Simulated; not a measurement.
CHBF2Sn (triplet)

```xyz
6

C    -0.5103   -1.4696   -2.6754
B    -1.2014   -2.1952   -1.5023
F    -2.5363   -2.2606   -1.3941
F    -0.5016   -2.7389   -0.4937
Sn   -0.7672    0.7339   -2.9996
H     0.1710   -2.0250   -3.3483
```

Geometry: BLYP-D3(BJ)/def2-SVP; core potentials replace the inner electrons of Sn.

All numbers below come from an electronic-structure code, isolated molecule in a Gaussian basis; Kohn-Sham density functional theory, functional PBE0.

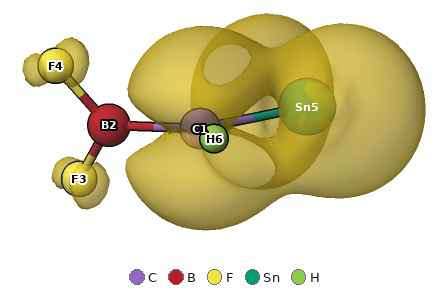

Figure 1. Isosurfaces of the spin density (α minus β) at +0.02 (yellow) and −0.02 e/Å³ (cyan), seen from one side.

Q: Where is the unpaired spin?

A: The unpaired spin (2 electrons) lies mostly on Sn5 (about 1.1), C1 (about 0.7) and B2 (about 0.1), in electrons by Hirshfeld's partition.

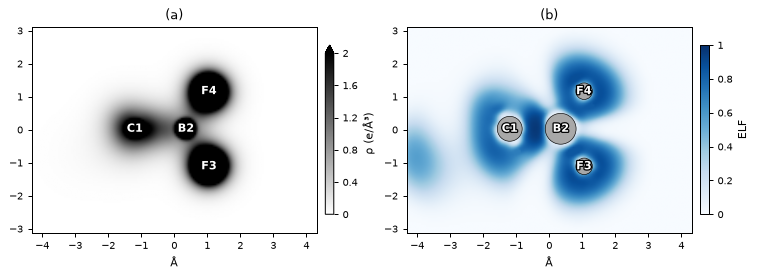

Figure 2. (a) electron density; (b) electron localisation function on the plane of atoms C1, B2 and F3. Grey discs cover the atomic cores in the ELF map.

Q: What does the map show?

A: The plane passes through C, B and F nuclei.
B–F (1.34 Å): the density is about 2.1 e/Å³ at the midpoint; the ELF peaks at about 0.85 between the atoms: a polar covalent bond.
C–B (1.54 Å): ρ is about 1.5 e/Å³ halfway; the ELF peaks at about 0.95 between the atoms; localised, covalent bonding.
The ELF also peaks beside F3 and F4, away from the bonds: non-bonding electrons, paired or unpaired.

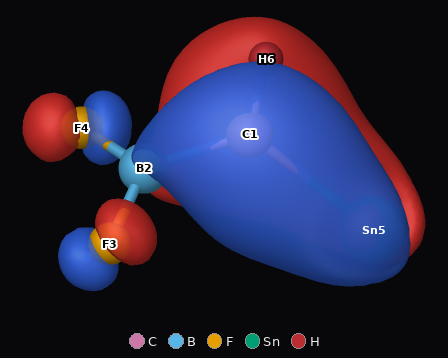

Figure 3. The HOMO−1 (α) at ±0.08 Å⁻³ᐟ² (blue and red are the two phases), seen across its widest extent.

Q: Describe this orbital and give its energy.

A: Its weight (Hirshfeld) is mainly on C1 (about 65 %), Sn5 (about 15 %) and B2 (about 10 %). Its energy is −7.61 eV.

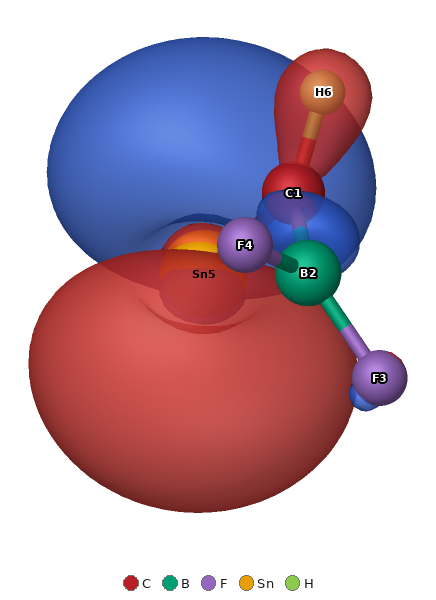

Figure 4. The HOMO (α) at ±0.08 Å⁻³ᐟ² (red and blue are the two phases), seen at an oblique angle.

Q: Where does this orbital lie, and at what energy?

A: It lies mainly on Sn5 (about 90 %). Its energy is −5.03 eV.

Run time: the run behind this (6 atoms in its input) took 34 s of wall time on one thread of Arm Neoverse V1. Launch command: `dft run input.yaml --threads 1 --pin off --max-ram 2610MiB --events-out events.jsonl --progress --plain --runs-dir runs`. The host was shared with other jobs. The program was a development build.
